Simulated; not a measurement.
# Layer-resolved density of states of two layers of V₂NO₂ MXene

The density of states of two layers of V₂NO₂ MXene, projected onto the atoms of each layer (r²SCAN-D4, 24 × 24 k-points in the plane). Symbols along the top name the layers, the dashed line is the Fermi level. The brightest or darkest 1 % of values share one colour.

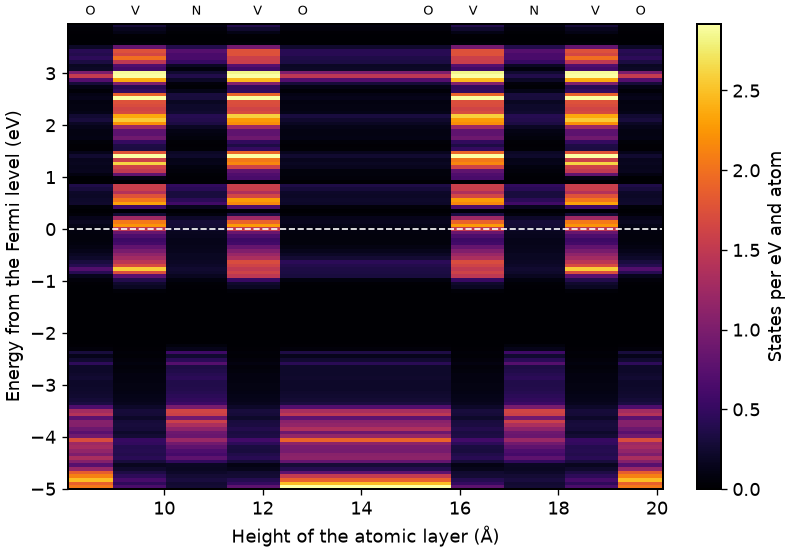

Within 1 eV of the Fermi level the V layers at 9.4, 11.9, 16.3 and 18.8 Å have the most states, 1.20 per eV and atom, and the O layers at 8.5, 12.8, 15.4 and 19.7 Å the fewest, 0.17. The sheet is a model: the run doesn't tell whether it can be made.

Unless a measurement is named, the values are calculated.

Cost of the run (SCF and DOS, r2SCAN-D4, spin-polarised, V2NO2, 10 atoms, k-mesh 24×24×1, cutoff 500 eV): 3.8 min of wall time on 4 threads of Arm Neoverse V2, shared host.
